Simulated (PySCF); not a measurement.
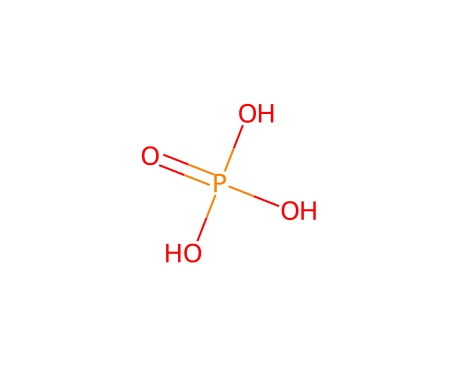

Simulated data, not a measurement (program: PySCF).

A structural formula.

### Transcribe the drawing into SMILES.

O=P(O)(O)O

### Give the formula, hydrogens included.

H3O4P.

Timing: the PBE0-D3(BJ)/def2-SVP geometry optimisation behind this (8 atoms in its input) took 52 s (wall time) on one thread (processor not recorded).
